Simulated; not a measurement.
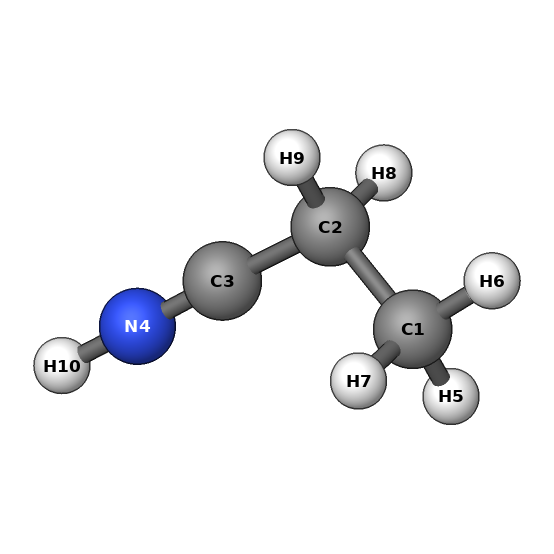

The questions are on Mulliken charges. The species has charge +1 and is a spin singlet. Computed geometry: PBE0-D4/def2-TZVP optimisation. No frequency run is at hand to confirm it as a minimum. Properties computed with RKS PBE0-D4/def2-TZVP.

Give the Mulliken charges atom by atom.

| atom | value (e) |
| --- | --- |
| C1 | −0.38 |
| C2 | −0.07 |
| C3 | 0.05 |
| N4 | 0.05 |
| H5 | 0.17 |
| H6 | 0.19 |
| H7 | 0.17 |
| H8 | 0.21 |
| H9 | 0.21 |
| H10 | 0.39 |

Mulliken values depend strongly on the basis set and can even reverse the polarity of a bond.

The PBE0-D4/def2-TZVP run behind this (10 atoms in its input) took 26 s (wall time) on 2 threads of Arm Neoverse V1. The host was shared, and the program was a development build.
